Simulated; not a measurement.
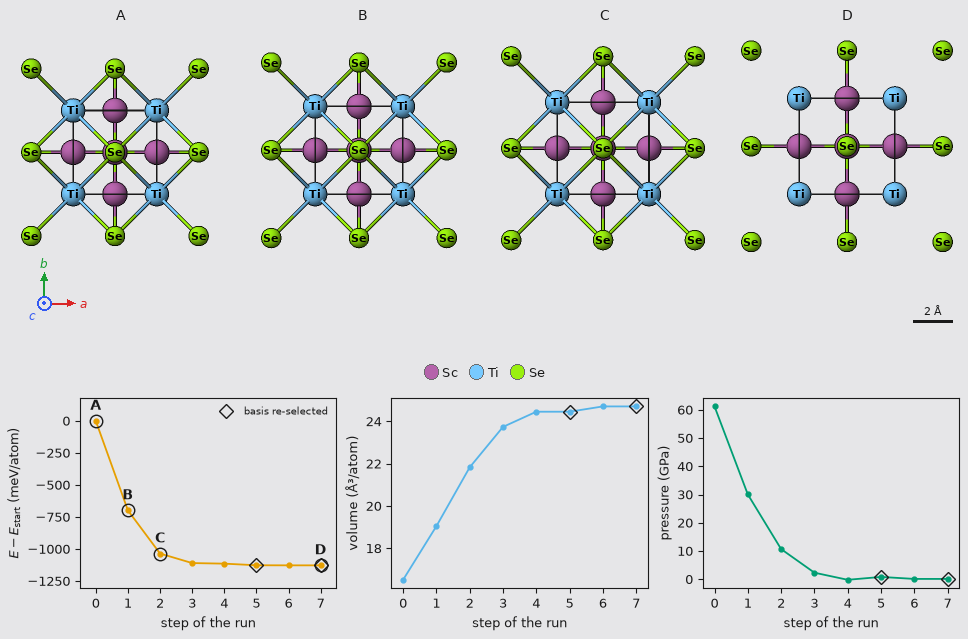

Frames of a relaxation of a crystal of Sc3TiSe (a generated structure, set up in Pm-3m) (coarse preliminary run), marked on the history of the run. Style: ball-and-stick. Shown: the cell of the calculation, along the c axis.

The calculation used an electronic-structure code, DFT PBE, scalar-relativistic, plane waves, PAW. (plane-wave cutoff 420 eV; k-point mesh 4 × 4 × 4; occupations gaussian; smearing width 0.1 eV; collinear spin; cell and atoms relaxed; force threshold 0.04 eV/Å; at most 70 steps)

What happens along the run?

Answer. The atoms keep their places relative to the cell (all moves are under 0.005 Å). The drawn cell changes as follows: a = b = c 4.354 → 4.980 Å (+14.4 %); the volume changes by +49.6 %. Some distances before and after: Se–Ti 3.771 → 4.313 Å, Sc–Ti 3.079 → 3.522 Å, Sc–Sc 3.079 → 3.522 Å, Sc–Se 2.177 → 2.490 Å. The space group stays Pm-3m (No. 221). The energy falls by 1127 meV per atom in 5 accepted moves (7 points after the start). All forces vanish by symmetry, so only the cell relaxes. Pressure: 61.21 GPa at the start and 0.12 GPa at the end. The SCF was repeated twice at an unchanged geometry on a basis and grid sized afresh for the cell, which shifted the energy by 12.6 meV per atom at most. The program noted that the starting moments weren't kept. The run may lie on a higher electronic state than the lowest, so the end point isn't shown to be the ground-state structure. The run took 39 s on 1 thread of Intel(R) Xeon(R) Platinum 8488C (Sapphire Rapids), with other jobs on the host, peak memory 0.54 GiB. From step 0 to 1: volume +15.3 %, energy −698 meV per atom. From step 1 to 2: volume +14.6 %, energy −337 meV per atom. From step 2 to 7: volume +13.2 %, energy −92.2 meV per atom.

```
step  E − E(0), meV/atom  pressure, GPa  volume, Å³/atom                      note
   0                0.00          61.21           16.513                          
   1             -698.36          30.04           19.048                          
   2            -1035.23          10.69           21.829                          
   3            -1109.62           2.33           23.739                          
   4            -1114.16          -0.19           24.457                          
   5            -1126.73           0.82           24.457  same geometry, new basis
   6            -1127.43           0.12           24.707                          
   7            -1127.46           0.12           24.707  same geometry, new basis
```
